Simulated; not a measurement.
# Phonon sideband

A model of a colour centre with displaced harmonic modes; the modes are chosen for illustration and stand for no material. The left panel shows two vibrations and how strongly an electronic transition excites each, the right one the spectrum that follows, at 4 K and 150 K. The transition without any vibration lies at 1.754 eV (dashed).

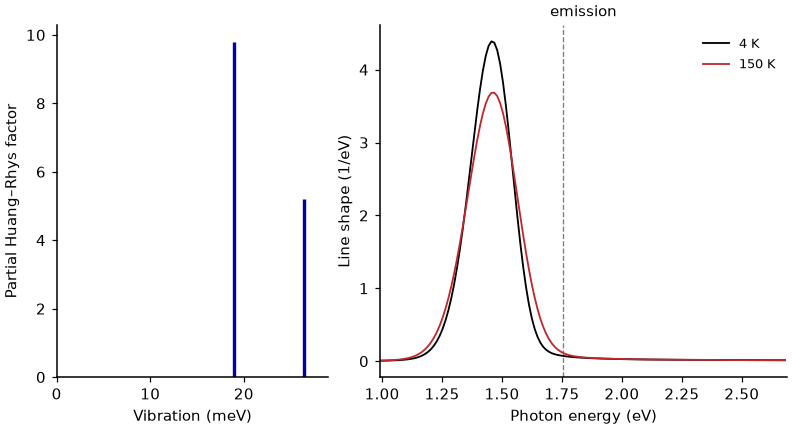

The Huang–Rhys factors add up to 14.99, the mean number of quanta that the transition leaves behind at low temperature. The mode at 18.9 meV carries the largest part of the relaxation energy, which is 0.32 eV in all. At absolute zero the zero-phonon line has a share exp(−14.99) = 3.1 × 10⁻⁷ of the line shape, before the factor of the photon energy that emission and absorption add, so the spectrum is all sideband. From 4 K to 150 K the emission's width at half height goes from 192 to 228 meV.

Values given without a source come from calculations.

The run (sum-sidebands (post-processing)) took 0.55 s on 1 thread of AMD EPYC 7R43 (Zen 3), shared host.
